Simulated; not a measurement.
# RbFe2Si2 (element-swapped structure): how the settings move a single-point run, part 2 of 2

Aim: see which settings change the result for RbFe2Si2 (element-swapped structure), by how much, and at what cost.

Reference level DFT r2SCAN, plane waves, PAW, scalar-relativistic, no spin polarisation. Earlier steps stand in the parts before.

## (5) Changing settings: spin_polarized true, xc lda

input.yaml reads:

```yaml
crystal:
  lattice:
    - [3.35211708, 2.75904958, 0.0]
    - [3.35211708, -2.75904958, 0.0]
    - [0.0, 0.0, -11.68599476]
  atoms:
    - { symbol: Fe, position: [0.2038, 0.2038, 0.0] }
    - { symbol: Fe, position: [0.7962, 0.7962, 0.5] }
    - { symbol: Fe, position: [0.7962, 0.7962, 0.0] }
    - { symbol: Fe, position: [0.2038, 0.2038, 0.5] }
    - { symbol: Si, position: [0.3117, 0.6883, 0.432] }
    - { symbol: Si, position: [0.6883, 0.3117, 0.932] }
    - { symbol: Si, position: [0.6883, 0.3117, 0.568] }
    - { symbol: Si, position: [0.3117, 0.6883, 0.068] }
    - { symbol: Rb, position: [0.2027, 0.7973, 0.75] }
    - { symbol: Rb, position: [0.7973, 0.2027, 0.25] }
  symmetry: { tolerance: 0.0003 }
kpoints:
  mp_grid: { grid: [4, 4, 2], shift: [0, 0, 0] }
magnetization:
  spin_polarized: true
scf:
  occupations: { method: fermi_dirac, width: 0.015 }
hamiltonian:
  pseudopotentials: { kind: paw }
  xc: lda
basis:
  ecutwfc: 500
output:
  forces: true
  stress: true
  eigenvalues: true
```

Launch:

```
$ dft run input.yaml --threads 1 --pin off --max-ram 2560MiB --backend cpu --events-out ev --progress --plain --runs-dir out
```

The program printed:

```text
Warning: RAYON_NUM_THREADS=1 ignored (pool sized by the plan → 1); use --threads N
band count auto-derived: 67 (N_el = 98.0; filled up to band 49; 59 by the electrons, moments and atoms)
Engine: dft, x86_64-unknown-linux-gnu
Pseudopotentials: kind: paw
Pseudopotential: Fe, paw, valence charge 16, recommended cutoff 420 eV (normal), Fe.paw
Pseudopotential: Si, paw, valence charge 4, recommended cutoff 420 eV (normal), Si.paw
Pseudopotential: Rb, paw, valence charge 9, recommended cutoff 420 eV (normal), Rb.paw
Functional definition: SPW92
  exchange = slater_x
  correlation = pw_c
Crystal: 10 atoms, lattice volume = 216.160 Å³
Basis set: ecut = 500 eV, 5449 PW (Γ)
Bands: 67, of which v1, the nominal top of the filled ones, is band 49 counted from 1 (48 counted from 0)
Symmetry: 8 space group operations
Space group: Cmcm (ITA 63), of the structure as read, at distance tolerance 1.8e-3 Å
k-points: 14 of 32
Non-local potential: Fe, projectors of the file, l = 0: 3, l = 1: 2, l = 2: 3, l = 3: 1
Non-local potential: Si, projectors of the file, l = 0: 2, l = 1: 2, l = 2: 2
Non-local potential: Rb, projectors of the file, l = 0: 3, l = 1: 2, l = 2: 2
PAW form: soft (Blöchl's): semilocal exchange-correlation on the pseudo side does not see the compensation charge
PAW frozen core: Fe, regenerated for the run's functional, and the local potential with it (the file was generated under x = pbe(κ = 0.804, μ = 0.2195149727645171), c = pbe(β = 0.06672455060314922))
PAW frozen core: Si, regenerated for the run's functional, and the local potential with it (the file was generated under x = pbe(κ = 0.804, μ = 0.2195149727645171), c = pbe(β = 0.06672455060314922))
PAW frozen core: Rb, regenerated for the run's functional, and the local potential with it (the file was generated under x = pbe(κ = 0.804, μ = 0.2195149727645171), c = pbe(β = 0.06672455060314922))
PAW one-centre angular grid: Fe, 590 points (default); XC on 64 Gauss nodes
PAW one-centre angular grid: Si, 110 points (default); XC on 64 Gauss nodes
PAW one-centre angular grid: Rb, 110 points (default); XC on 64 Gauss nodes
Initial density: superposition of atomic densities (chi_scale 0.1, normalization cell, long waves kept (reshape's long-wave potential 0.01 eV rms))
Initial wavefunctions: pseudopotential atomic-orbital guess
Functional: x = slater, c = lda
SCF iter   1: F=—  HF=-26455.734419 eV  |F-HF|=—  |Δ(HF+E_count)|=         —  Δρ=2.14e-2 (↑2.14e-2 ↓2.14e-2)  dr2=7.77e0  dr2_m=0.00e0  M=0.000 μB ∫|m|=0.000 μB  β_m=0.30  ethr=3.10e-3  ⟨swp⟩=5.9  Hψ=3765  notcnv=0  defer=16
preconditioner: auto → Kerker (q_TF=auto, 2.391 Å⁻¹)  [metal: Δε(μ)=0.014 eV  Ē_g=7.483 eV  σ=0.015 eV  W_gap=0.22  n_scr=52 (ndim 8)  ℏωp=19.9 eV  f_vac=0.000  D(μ)=36.67/eV (n_scr^D=604)]
spin=Collinear: Kerker preconditioning applied to the charge; magnetization (m = ρ↑ − ρ↓) channel mixes plain (no charge-response kernel on spin).
SCF iter   2: F=—  HF=-26454.760177 eV  |F-HF|=—  |Δ(HF+E_count)|=   9.74e-1  Δρ=2.13e-2 (↑2.13e-2 ↓2.13e-2)  dr2=3.64e0  dr2_m=0.00e0  M=0.000 μB ∫|m|=0.000 μB  β_m=0.44  ethr=3.10e-3  ⟨swp⟩=2.1  Hψ=1190  notcnv=0  defer=140
SCF iter   3: F=—  HF=-26454.232995 eV  |F-HF|=—  |Δ(HF+E_count)|=   5.27e-1  Δρ=1.73e-2 (↑1.73e-2 ↓1.73e-2)  dr2=5.16e0  dr2_m=0.00e0  M=0.000 μB ∫|m|=0.000 μB  β_m=0.42  ethr=3.10e-3  ⟨swp⟩=2.0  Hψ=1182  notcnv=0  defer=140
SCF iter   4: F=—  HF=-26445.573699 eV  |F-HF|=—  |Δ(HF+E_count)|=    8.66e0  Δρ=1.50e-1 (↑1.15e-1 ↓1.50e-1)  dr2=4.84e0  dr2_m=3.42e1  M=13.705 μB ∫|m|=13.705 μB  ethr=3.10e-3  ⟨swp⟩=2.4  Hψ=1201  notcnv=0  defer=136
Mixer restart at iter 4: flushing history
SCF iter   5: F=—  HF=-26454.086112 eV  |F-HF|=—  |Δ(HF+E_count)|=         —  Δρ=2.30e-2 (↑2.30e-2 ↓2.01e-2)  dr2=2.75e0  dr2_m=2.69e-1  M=9.714 μB ∫|m|=10.019 μB  β_m=0.42  ethr=3.10e-3  ⟨swp⟩=4.1  Hψ=3787  notcnv=0  defer=144
SCF iter   6: F=—  HF=-26454.280302 eV  |F-HF|=—  |Δ(HF+E_count)|=   1.94e-1  Δρ=3.18e-2 (↑1.52e-2 ↓3.18e-2)  dr2=2.53e0  dr2_m=4.84e-1  M=8.462 μB ∫|m|=8.850 μB  β_m=0.36  ethr=2.81e-3  ⟨swp⟩=2.3  Hψ=2799  notcnv=0  defer=251
SCF iter   7: F=—  HF=-26454.125542 eV  |F-HF|=—  |Δ(HF+E_count)|=   1.55e-1  Δρ=1.37e-2 (↑1.37e-2 ↓8.66e-3)  dr2=3.48e-1  dr2_m=1.89e-1  M=8.740 μB ∫|m|=9.206 μB  β_m=0.18  ethr=2.59e-3  ⟨swp⟩=2.2  Hψ=2411  notcnv=0  defer=266
SCF iter   8: F=—  HF=-26454.199046 eV  |F-HF|=—  |Δ(HF+E_count)|=   7.35e-2  Δρ=8.43e-3 (↑8.02e-3 ↓8.43e-3)  dr2=5.28e-2  dr2_m=1.21e-1  M=8.485 μB ∫|m|=8.982 μB  β_m=0.44  ethr=3.55e-4  ⟨swp⟩=2.0  Hψ=2374  notcnv=0  defer=262
SCF iter   9: F=—  HF=-26454.317101 eV  |F-HF|=—  |Δ(HF+E_count)|=   1.18e-1  Δρ=7.66e-3 (↑3.87e-3 ↓7.66e-3)  dr2=4.40e-2  dr2_m=6.23e-2  M=7.733 μB ∫|m|=8.490 μB  β_m=0.46  ethr=5.39e-5  ⟨swp⟩=2.7  Hψ=2621  notcnv=0  defer=262
SCF iter  10: F=—  HF=-26454.332710 eV  |F-HF|=—  |Δ(HF+E_count)|=   1.56e-2  Δρ=5.84e-3 (↑3.08e-3 ↓5.84e-3)  dr2=2.76e-2  dr2_m=3.60e-2  M=7.500 μB ∫|m|=8.349 μB  β_m=0.73  ethr=4.49e-5  ⟨swp⟩=2.0  Hψ=1950  notcnv=0  defer=262
SCF iter  11: F=—  HF=-26454.338577 eV  |F-HF|=—  |Δ(HF+E_count)|=   5.87e-3  Δρ=1.75e-3 (↑1.38e-3 ↓1.75e-3)  dr2=6.33e-3  dr2_m=3.65e-3  M=7.255 μB ∫|m|=8.117 μB  β_m=0.72  ethr=2.81e-5  ⟨swp⟩=2.1  Hψ=2196  notcnv=0  defer=262
SCF iter  12: F=—  HF=-26454.338441 eV  |F-HF|=—  |Δ(HF+E_count)|=   1.36e-4  Δρ=1.35e-3 (↑8.19e-4 ↓1.35e-3)  dr2=3.18e-3  dr2_m=1.95e-3  M=7.279 μB ∫|m|=8.116 μB  β_m=0.86  ethr=6.46e-6  ⟨swp⟩=1.5  Hψ=1833  notcnv=0  defer=262
SCF iter  13: F=—  HF=-26454.338524 eV  |F-HF|=—  |Δ(HF+E_count)|=   8.33e-5  Δρ=3.00e-4 (↑3.00e-4 ↓2.97e-4)  dr2=8.50e-4  dr2_m=3.87e-5  M=7.226 μB ∫|m|=8.048 μB  β_m=0.88  ethr=3.24e-6  ⟨swp⟩=2.0  Hψ=2419  notcnv=0  defer=262
SCF iter  14: F=—  HF=-26454.338437 eV  |F-HF|=—  |Δ(HF+E_count)|=   8.68e-5  Δρ=2.12e-4 (↑2.12e-4 ↓8.76e-5)  dr2=1.73e-4  dr2_m=1.51e-5  M=7.235 μB ∫|m|=8.052 μB  β_m=0.82  ethr=8.67e-7  ⟨swp⟩=1.5  Hψ=1820  notcnv=0  defer=262
SCF iter  15: F=—  HF=-26454.338430 eV  |F-HF|=—  |Δ(HF+E_count)|=   7.14e-6  Δρ=1.76e-4 (↑6.68e-5 ↓1.76e-4)  dr2=3.46e-5  dr2_m=2.57e-5  M=7.247 μB ∫|m|=8.063 μB  β_m=0.91  ethr=1.77e-7  ⟨swp⟩=2.0  Hψ=1950  notcnv=0  defer=262
SCF iter  16: F=—  HF=-26454.338570 eV  |F-HF|=—  |Δ(HF+E_count)|=   1.39e-4  Δρ=4.51e-5 (↑4.51e-5 ↓2.45e-5)  dr2=4.97e-6  dr2_m=1.99e-6  M=7.255 μB ∫|m|=8.071 μB  β_m=0.95  ethr=3.53e-8  ⟨swp⟩=1.7  Hψ=2129  notcnv=0  defer=262
SCF iter  17: F=—  HF=-26454.338571 eV  |F-HF|=—  |Δ(HF+E_count)|=   1.38e-6  Δρ=2.03e-5 (↑9.50e-6 ↓2.03e-5)  dr2=8.71e-7  dr2_m=1.92e-7  M=7.262 μB ∫|m|=8.079 μB  β_m=0.98  ethr=5.07e-9  ⟨swp⟩=2.1  Hψ=2475  notcnv=0  defer=262
SCF iter  18: F=—  HF=-26454.338571 eV  |F-HF|=—  |Δ(HF+E_count)|=   7.35e-8  Δρ=7.08e-6 (↑5.81e-6 ↓7.08e-6)  dr2=2.79e-7  dr2_m=1.13e-8  M=7.262 μB ∫|m|=8.079 μB  β_m=0.94  ethr=8.89e-10  ⟨swp⟩=2.8  Hψ=3005  notcnv=0  defer=262
SCF iter  19: F=—  HF=-26454.338571 eV  |F-HF|=—  |Δ(HF+E_count)|=   8.16e-9  Δρ=6.47e-6 (↑2.60e-6 ↓6.47e-6)  dr2=1.80e-7  dr2_m=1.13e-8  M=7.263 μB ∫|m|=8.079 μB  β_m=0.97  ethr=2.84e-10  ⟨swp⟩=2.0  Hψ=2125  notcnv=0  defer=262
SCF iter  20: F=-26454.338571 eV  HF=-26454.338571 eV  |F-HF|=2.06e-8  |Δ(HF+E_count)|=   6.93e-9  Δρ=2.65e-6 (↑1.52e-6 ↓2.65e-6)  dr2=2.87e-8  dr2_m=1.03e-9  M=7.263 μB ∫|m|=8.079 μB  ethr=1.02e-10  ⟨swp⟩=9.3  Hψ=8369  notcnv=0
SCF 1 converged in 20 iterations: F = -26454.338571 eV  dr2 = 2.87e-8
SCF converged after 20 iterations
Magnetization: 7.2630 μB (52.6315 up, 45.3685 down)
Absolute magnetization: 8.0808 μB (∫|ρ↑−ρ↓|, with the PAW one-centre terms)
Spin contamination: 0.2839 ħ² per cell (⟨S²⟩ above its minimum at these occupations)
Per-site moments (μB) at R_I (Å): [(1.7810893309568736, 0.9635803983204857), (1.7810893309568712, 0.9635803983204857), (1.7810893309568732, 0.9635803983204857), (1.7810893309568716, 0.9635803983204857), (-0.03825246865365375, 0.9635803983204857), (-0.03825246865365357, 0.9635803983204857), (-0.038252468653653976, 0.9635803983204857), (-0.03825246865365347, 0.9635803983204857), (-0.00047734397369041874, 1.4081348955119475), (-0.00047734397369053806, 1.4081348955119475)]
Free energy (F): -26454.338571 eV
Harris-Foulkes:  -26454.338571 eV  (|F-HF|=2.06e-8)
Internal energy: -26454.329367 eV  (E = F + TS)
E sigma→0 (E₀):  -26454.333969 eV
Entropy (-TS):   -0.009204 eV (-0.920 meV/atom)
Fermi energy:    7.570194 eV
--- Per-component energies (eV) ---
  E_band       = -1581.029566
  E_kinetic    = 1952.681795
  E_local      = -16416.896449  (includes V_loc(G=0)·N_el)
  E_nonlocal   = 1354.931675
  E_hartree    = 6940.361762
  E_xc         = -942.180977
  E_vxc        = -1062.678330  (∫ρ·V_xc dr)
  E_paw        = -12215.800026  (= ΣΔE_a)
  E_vpaw       = -1289.813433  (= ΣTr[D̂ρ^β])
  E_aug_tail   = 0.001189  (compensation charges beyond the density's cutoff)
  E_ewald      = -7129.914320
  E_core_change = 2.485984  (= ΣΔE_core)
  E_smearing   = -0.009204  (= −TS)
  E_closure    = 0.000000  (closes the sum)
  Σ components = -26454.338571   (vs F -26454.338571, Δ=0.00e0)
--- Forces (eV/Å), atoms counted from 1 ---
  atom   1  Fe     0.10558053    -0.00000000     0.00000000
  atom   2  Fe    -0.10558053     0.00000000     0.00000000
  atom   3  Fe    -0.10558053     0.00000000    -0.00000000
  atom   4  Fe     0.10558053    -0.00000000    -0.00000000
  atom   5  Si    -0.00000000    -0.07188341    -1.08762294
  atom   6  Si    -0.00000000     0.07188341    -1.08762294
  atom   7  Si    -0.00000000     0.07188341     1.08762294
  atom   8  Si    -0.00000000    -0.07188341     1.08762294
  atom   9  Rb     0.00000000     0.00178124     0.00000000
  atom  10  Rb     0.00000000    -0.00178124     0.00000000
  max |Σ_I F_I| component: 4.16e-17 eV/Å
--- Stress (GPa, compression-positive) ---
      -11.019547       0.000000       0.000000
        0.000000     -10.345315       0.000000
        0.000000       0.000000      -1.407233
  P = ⅓ Tr σ = -7.5907 GPa (-75.907 kbar)
--- Band table (eV; the first three rows and the last of 28) ---
  k-point 0 ↑: bands = ["-79.3453", "-79.3453", "-79.3350", "-79.3350", "-45.8941", "-45.8941", "-45.8401", "-45.8401", "-45.7768", "-45.7768", "-45.7575", "-45.7575", "-45.7523", "-45.7523", "-45.7296", "-45.7296", "-19.0490", "-19.0485", "-3.6271", "-3.3198", "-3.1990", "-3.1950", "-3.1010", "-3.0995", "-2.1587", "-1.5748", "0.9803", "1.2551", "3.9437", "4.4847", "4.6182", "4.6238", "4.6244", "4.6406", "4.7442", "5.1801", "5.1933", "5.2128", "5.2315", "5.4172", "5.4178", "5.4475", "5.8487", "5.8578", "6.1363", "6.1449", "6.2757", "6.3267", "6.4546", "6.4573", "7.5471", "7.6495", "7.6875", "9.1256", "9.3530", "9.6226", "10.0727", "10.3743", "10.4599", "10.9220", "11.2281", "11.4938", "11.5492", "11.8165", "12.1096", "13.3172", "13.4846"]
  k-point 1 ↑: bands = ["-79.3453", "-79.3453", "-79.3350", "-79.3350", "-45.8941", "-45.8941", "-45.8401", "-45.8401", "-45.7768", "-45.7768", "-45.7575", "-45.7575", "-45.7523", "-45.7523", "-45.7296", "-45.7296", "-19.0487", "-19.0487", "-3.4966", "-3.4966", "-3.1965", "-3.1965", "-3.1002", "-3.1002", "-1.8533", "-1.8533", "1.1247", "1.1247", "4.1475", "4.1475", "4.6241", "4.6241", "4.6377", "4.6377", "5.0283", "5.0283", "5.2030", "5.2030", "5.3068", "5.3068", "5.4411", "5.4411", "5.8538", "5.8538", "6.1400", "6.1400", "6.3003", "6.3003", "6.4575", "6.4575", "7.6693", "7.6693", "8.0923", "8.0923", "9.4625", "9.4625", "10.2271", "10.2271", "11.1867", "11.1867", "11.3642", "11.3642", "11.8674", "11.8674", "12.3323", "12.3323", "13.1572"]
  k-point 2 ↑: bands = ["-79.3441", "-79.3441", "-79.3361", "-79.3361", "-45.8862", "-45.8862", "-45.8479", "-45.8479", "-45.7773", "-45.7773", "-45.7578", "-45.7578", "-45.7527", "-45.7527", "-45.7288", "-45.7288", "-19.0429", "-19.0425", "-3.4835", "-3.3621", "-3.3289", "-3.2911", "-3.1296", "-3.1273", "-1.6504", "-1.3348", "0.8975", "0.9781", "3.9246", "4.2953", "4.4241", "4.4247", "4.5386", "4.6252", "4.6384", "4.9192", "5.0610", "5.1546", "5.1712", "5.3739", "5.4705", "5.5528", "5.8101", "5.8164", "6.1757", "6.2103", "6.2123", "6.4174", "6.5964", "6.6083", "7.0275", "7.0394", "7.5726", "8.5677", "9.2073", "9.7297", "9.7747", "10.6472", "10.9780", "11.1221", "11.5483", "11.5717", "11.7871", "12.4243", "12.4243", "12.8672", "13.1785"]
  k-point 13 ↓: bands = ["-77.3626", "-77.3626", "-77.3613", "-77.3613", "-43.9937", "-43.9937", "-43.9852", "-43.9852", "-43.9343", "-43.9343", "-43.9093", "-43.9093", "-43.7039", "-43.7039", "-43.7035", "-43.7035", "-19.0262", "-19.0262", "-3.3866", "-3.3866", "-3.3642", "-3.3642", "-3.2517", "-3.2517", "-0.3764", "-0.3764", "1.4011", "1.4011", "3.0080", "3.0080", "3.5409", "3.5409", "5.7109", "5.7109", "5.8387", "5.8387", "5.9893", "5.9893", "6.6501", "6.6501", "7.0542", "7.0542", "7.3933", "7.3933", "7.3999", "7.3999", "7.6448", "7.6448", "7.7684", "7.7684", "8.2246", "8.2246", "8.4437", "8.4437", "8.8256", "8.8256", "9.0491", "9.0491", "9.7167", "9.7167", "13.4178", "13.4178", "13.5783", "13.5783", "13.9072", "13.9072", "15.0886"]
```

Wall time 24 s (1 thread of Intel Xeon 6975P-C (Granite Rapids), shared host); peak memory 0.86 GiB.

A change of functional puts the total energy on another scale; the pressure goes from -7.2 to -7.6 GPa, the absolute moment goes from 0.00 to 8.08 μB and the largest force goes from 1.42 to 1.09 eV/Å. The spin polarisation changed too.

## (6) Variant: scf.algorithm direct_min

input.yaml reads:

```yaml
crystal:
  lattice:
    - [3.35211708, 2.75904958, 0.0]
    - [3.35211708, -2.75904958, 0.0]
    - [0.0, 0.0, -11.68599476]
  atoms:
    - { symbol: Fe, position: [0.2038, 0.2038, 0.0] }
    - { symbol: Fe, position: [0.7962, 0.7962, 0.5] }
    - { symbol: Fe, position: [0.7962, 0.7962, 0.0] }
    - { symbol: Fe, position: [0.2038, 0.2038, 0.5] }
    - { symbol: Si, position: [0.3117, 0.6883, 0.432] }
    - { symbol: Si, position: [0.6883, 0.3117, 0.932] }
    - { symbol: Si, position: [0.6883, 0.3117, 0.568] }
    - { symbol: Si, position: [0.3117, 0.6883, 0.068] }
    - { symbol: Rb, position: [0.2027, 0.7973, 0.75] }
    - { symbol: Rb, position: [0.7973, 0.2027, 0.25] }
  symmetry: { tolerance: 0.0003 }
kpoints:
  mp_grid: { grid: [4, 4, 2], shift: [0, 0, 0] }
magnetization:
  spin_polarized: false
scf:
  occupations: { method: fermi_dirac, width: 0.015 }
  algorithm: direct_min
hamiltonian:
  pseudopotentials: { kind: paw }
  xc: r2scan
basis:
  ecutwfc: 500
output:
  forces: true
  stress: true
  eigenvalues: true
```

Launch:

```
$ dft run input.yaml --threads 1 --pin off --max-ram 2560MiB --backend cpu --events-out ev --progress --plain --runs-dir out
```

The program printed, cut to the lines that bear on the results:

```text
Warning: RAYON_NUM_THREADS=1 ignored (pool sized by the plan → 1); use --threads N
[...]
[... 5 set-up lines as earlier in the session ...]
[...]
Crystal: 10 atoms, lattice volume = 216.160 Å³
Basis set: ecut = 500 eV, 5449 PW (Γ), exchange–correlation on 128×128×360 points (64 copies of the dense FFT grid, shifted against one another)
Bands: 59, of which v1, the nominal top of the filled ones, is band 49 counted from 1 (48 counted from 0)
[... 2 set-up lines as earlier in the session ...]
k-points: 14 of 32
[...]
Free energy (F): -27050.775365 eV
[...]
E sigma→0 (E₀):  -27050.767674 eV
Entropy (-TS):   -0.015382 eV (-1.538 meV/atom)
Fermi energy:    7.659215 eV
[...]
--- Forces (eV/Å), atoms counted from 1 ---
  atom   1  Fe     0.90143510     0.00000000    -0.00000000
  atom   2  Fe    -0.90143510     0.00000000     0.00000000
  atom   3  Fe    -0.90143510     0.00000000    -0.00000000
  atom   4  Fe     0.90143510     0.00000000     0.00000000
  atom   5  Si     0.00000000    -0.05724983    -1.41672364
  atom   6  Si     0.00000000     0.05724983    -1.41672364
  atom   7  Si     0.00000000     0.05724983     1.41672364
  atom   8  Si     0.00000000    -0.05724983     1.41672364
[...]
--- Stress (GPa, compression-positive) ---
      -12.478938       0.000000       0.000000
        0.000000      -9.162923       0.000000
        0.000000       0.000000       0.121286
  P = ⅓ Tr σ = -7.1735 GPa (-71.735 kbar)
--- Band table (eV; the first three rows and the last of 14) ---
[...]
```

It took 53 s on 1 thread of Intel Xeon 6975P-C (Granite Rapids), shared host; peak memory 1.1 GiB.

With the changed solver the energy agrees within 0.5 meV/atom. Cost: 7 SCF cycles against 11, 53 s against 18 s.

## (7) All runs together

The summary covers parts 1 to 2.

```
                                              run     ending   energy change  pressure (GPa)  gap (eV)  abs. moment (μB)  force (eV/Å)  cycles  time
                                        reference  converged               0            -7.2      0.00              0.00          1.42      11  18 s
1: mp_grid.shift [0.5, 0.5, 0.5], ecutrho_ratio 8  converged  -12.0 meV/atom            -7.2      0.00              0.00          1.53      10  18 s
                                     2: xc_grid 2  converged    0.0 meV/atom            -7.2      0.00              0.00          1.42      11  13 s
                   3: spin_polarized true, xc lda  converged  not comparable            -7.6         -              8.08          1.09      20  24 s
                      4: scf.algorithm direct_min  converged    0.0 meV/atom            -7.2      0.00              0.00          1.42       7  53 s
```

Times don't compare one to one where runs were asked for different outputs or read a saved state (see the inputs); cycles may leave out searches for a lower state.

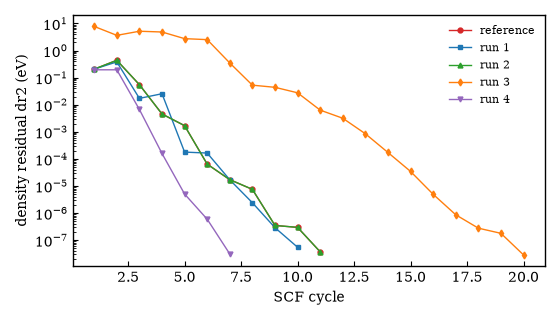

Residual by cycle in the longest SCF loop of each run; runs are numbered as in the table.

Of the converged runs whose energies compare with the reference's, «mp_grid.shift [0.5, 0.5, 0.5], ecutrho_ratio 8» moves the energy most (-12.0 meV/atom). The pressure spans -7.6 to -7.2 GPa over the reference and the converged variants.

The reference has limits of its own: it has no spin polarisation, so a magnetic state may lie lower; its mesh is coarse for a cell with so small a gap or none; the structure is made up and not relaxed.
